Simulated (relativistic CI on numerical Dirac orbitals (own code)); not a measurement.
```
atom Mn  Z=25  charge=2  electrons=23
nucleus A=55  rms_radius_fm=3.7057
hamiltonian dirac-coulomb  breit=on  qed=on  c_scale=1
orbitals kli  potential=per-configuration
slater_scale 0.7
correlation none
mixing on
configurations
  [Ar] 3d5
  [Ne] 3s2 3p5 3d6
end
absorption M2,3 T=300 lorentz=1.2 gauss=0.3
crystal_field free
```

Multiplet model: relativistic Dirac–Coulomb–Breit theory, one configuration a step, Slater integrals scaled by 0.7, 300 K, Voigt broadening (Lorentzian 1.2 eV, Gaussian 0.3 eV full widths), computed with a radial Dirac CI code.

The M₂,₃ X-ray absorption spectrum that results, with the strongest transitions as sticks:

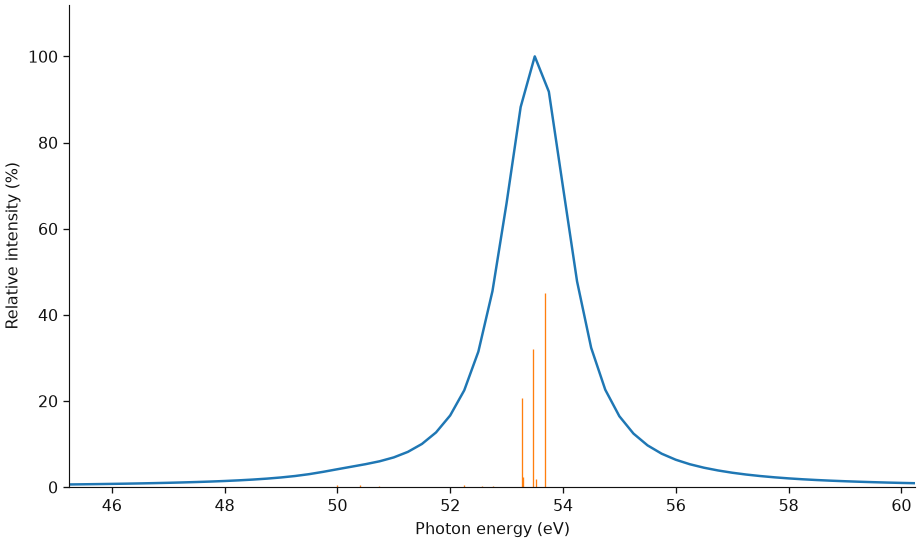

The main maxima lie at 53.5 eV (100), heights in % of the largest; the centroid is at 53.5 eV. The ground state has S = 2.50.

Known limits: free-ion energies, so absolute edge positions are off by a few eV from solids; core and valence shell share one n, so the strongest features autoionise and are far broader and can lie several eV off in experiment.
